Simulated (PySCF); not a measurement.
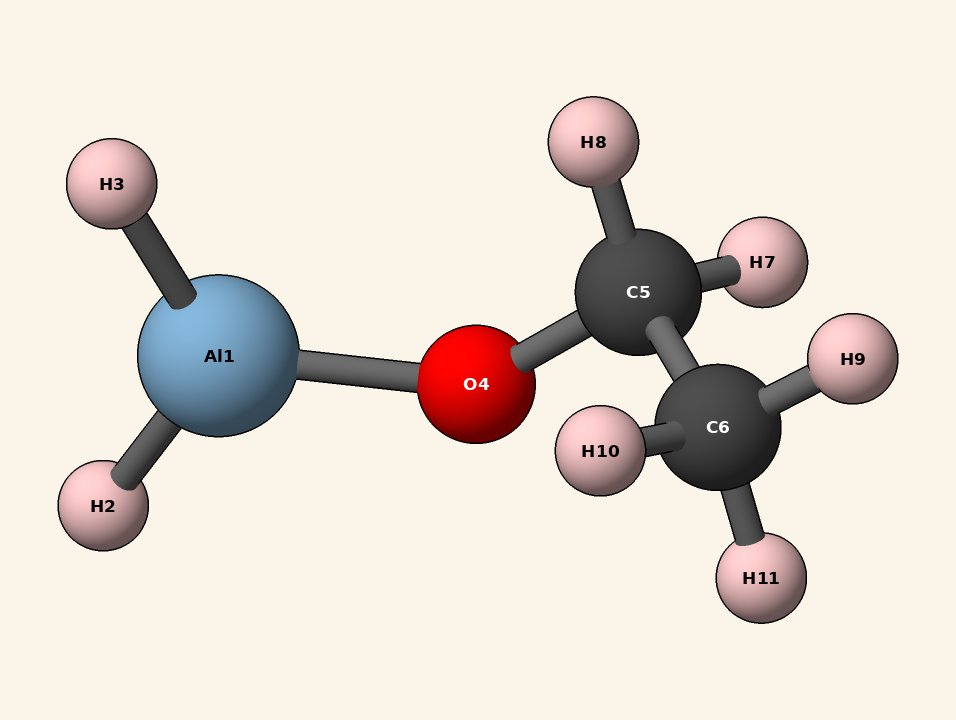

The questions are on isotropic NMR shieldings of the C atoms. The computed structure is the end point of a PBE0-D3(BJ)/def2-SVP optimisation. No frequency run is at hand to confirm it as a minimum. Properties computed with GIAO PBE/pcSseg-1 (pcSseg-2 on Al) NMR shielding, non-relativistic, gas phase (PySCF 2.14.0).

Give the isotropic NMR shieldings of the C atoms atom by atom.

```json
{"atom": "C5", "σ (ppm)": "113.7"}
{"atom": "C6", "σ (ppm)": "155.4"}
```

Time and hardware: the PBE/pcSseg-1 Al:pcSseg-2 NMR shielding run behind this took 8.4 s of wall time on one thread of Arm Neoverse V2. Shared host.
